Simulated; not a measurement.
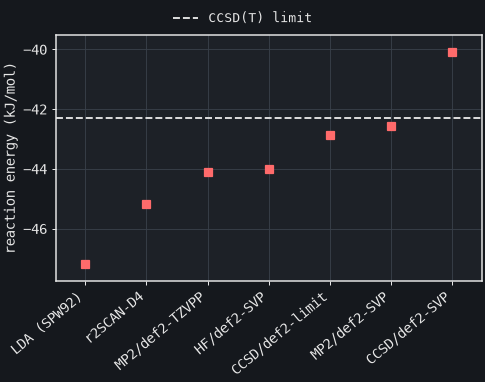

Electronic reaction energy of C₄H₆F₄ (FCC(F)(CF)CF) → C₄H₆F₄ (FCC(F)CC(F)F) (SMILES in brackets) at several levels (functionals in def2-TZVPP unless a basis is named), isolated molecules at PBE0-D4 triple-zeta geometries, minima by their frequencies, no zero-point or thermal terms. The line is frozen-core CCSD(T) at the basis limit (MP2 extrapolated from triple and quadruple zeta, plus CCSD(T) less MP2 in a smaller set). The distance of MP2/def2-TZVPP, HF/def2-SVP, MP2/def2-SVP and CCSD/def2-SVP to the limit includes basis error.

Q: What do zero-point energy and temperature add?

A: Zero-point change 0.8 kJ/mol; at 298.15 K and 1 bar the CCSD(T) limit plus thermal terms gives an enthalpy of reaction of −41.8 and a free energy of −43.0 kJ/mol (harmonic PBE0-D4 modes, ideal gas).

Q: Give the values.

A:
| level | kJ/mol | less CCSD(T) limit |
| --- | --- | --- |
| LDA (SPW92) | −47.2 | −4.9 |
| r2SCAN-D4 | −45.2 | −2.9 |
| MP2/def2-TZVPP | −44.1 | −1.8 |
| HF/def2-SVP | −44.0 | −1.7 |
| CCSD/def2-limit | −42.9 | −0.6 |
| MP2/def2-SVP | −42.5 | −0.3 |
| CCSD/def2-SVP | −40.1 | 2.2 |
| CCSD(T) limit | −42.3 | 0.0 |

Caveats: one conformer of each flexible molecule.
